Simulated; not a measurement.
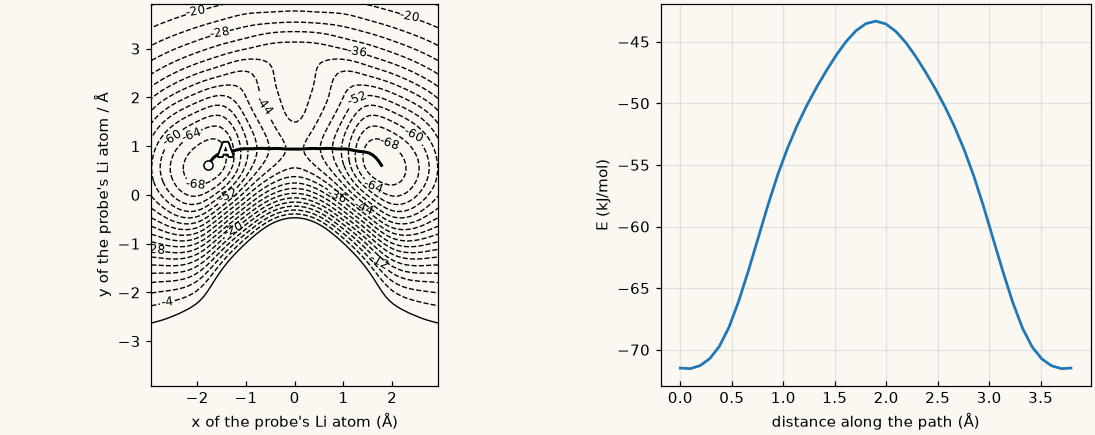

CH₃AlO₂ (SMILES C1[O][AlH][O]1) with the probe Li+. 
- The probe is moved over a plane parallel to the molecule's main plane, 2.60 Å above it.
- The first coordinate is: x of the probe's Li atom; the second: y of the probe's Li atom.
- Nothing is relaxed (molecule and probe rigid).
- Grid: 13 × 17 points; 119 points were computed and 102 follow by symmetry.
- Points are written as (first, second).
- Energies: kJ/mol, counted from molecule and probe far apart, each relaxed in its own basis (no counterpoise correction).
- These are results of an electronic-structure code, RKS PBE0-D4/def2-SVP, not measurements.

Drawn: contour lines labelled in kJ/mol (none above 0), a line along the lowest path, the energy along the path at the right, the start A. Between grid points the surface is interpolated.

Describe the path and its barrier.

The easiest path leads from the well at about (−1.78 Å, 0.61 Å) to a well of about the same depth at about (1.78 Å, 0.61 Å). Its highest point lies about 28 kJ/mol above the bottom of the first well on the interpolated surface, at (0.00 Å, 0.98 Å) [nearest 1 H at 1.81 Å]. This is the barrier on the constrained surface; relaxing the other coordinates would change it.

Time and hardware: the run behind this (8 atoms in its input) took 7.6 min of wall time on one thread of Arm Neoverse V1. Command: `dft run input.yaml --threads 1 --pin off --max-ram 2560MiB --backend cpu --events-out ev --progress --plain --runs-dir out`. The host was shared with other jobs. The program was a development build.
